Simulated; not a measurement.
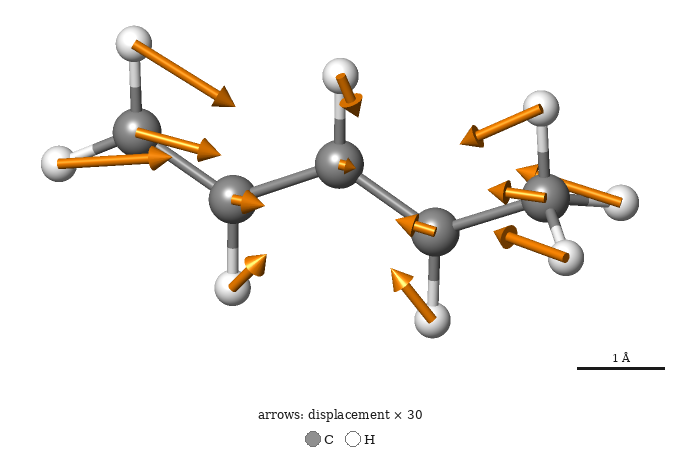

This is a relaxation of C5H8. The starting structure is drawn; orange arrows show the displacements, magnified 30 times. The two geometries are superimposed by the best rigid fit.

Style: ball-and-stick. Shown at a tilt.

The start comes from PBE-D4/def2-SVP.

These are results of RKS PBE0-D4/def2-TZVP, not measurements.

The input:
```yaml
crystal:
  periodic: [false, false, false]
  atoms:
    - {symbol: C, position_ang: [-1.183136, 2.033182, 1.305656]}
    - {symbol: C, position_ang: [-1.136636, 0.880929, 0.597773]}
    - {symbol: C, position_ang: [0.083335, 0.234520, 0.142885]}
    - {symbol: C, position_ang: [0.119732, -0.920521, -0.567226]}
    - {symbol: C, position_ang: [1.359065, -1.604612, -1.047486]}
    - {symbol: H, position_ang: [-2.138906, 2.475472, 1.624428]}
    - {symbol: H, position_ang: [-0.261668, 2.568212, 1.589240]}
    - {symbol: H, position_ang: [-2.084320, 0.375205, 0.336203]}
    - {symbol: H, position_ang: [1.036251, 0.732910, 0.402505]}
    - {symbol: H, position_ang: [-0.842854, -1.405957, -0.817050]}
    - {symbol: H, position_ang: [1.355293, -1.720256, -2.153812]}
    - {symbol: H, position_ang: [1.439407, -2.634769, -0.634893]}
    - {symbol: H, position_ang: [2.275038, -1.049216, -0.763423]}
basis:
  gaussian: {orbitals: def2-TZVP}
hamiltonian: {xc: pbe0, dispersion: d4}
relax: {f_tol: 0.005, max_steps: 150}
```

What did the optimiser do to the structure, and how much energy did it gain?

The energy falls by 1.62 kcal/mol in 6 accepted moves (7 points after the start). Largest force component: 0.61 eV/Å at the start, 0.00095 eV/Å at the end. The line search rejected the trial step at point 4 of the run, counted from 0. H6 moves most after the best rigid fit: 0.048 Å. Largest moves by element: H 0.048 Å, C 0.035 Å. Some distances before and after: C3–C4 1.356 → 1.335 Å, C1–C2 1.353 → 1.333 Å, C1–H6 1.100 → 1.083 Å, C5–H11 1.112 → 1.095 Å.

Cost: the PBE0-D4/def2-TZVP relaxation behind this (13 atoms in its input) took 23 s of wall time on 4 threads of Arm Neoverse V1. Launch command: `dft run in.yaml --threads 4 --pin off --events-out ev --progress --plain --max-ram 10444MiB`. The host was shared with other jobs. The program was a development build.
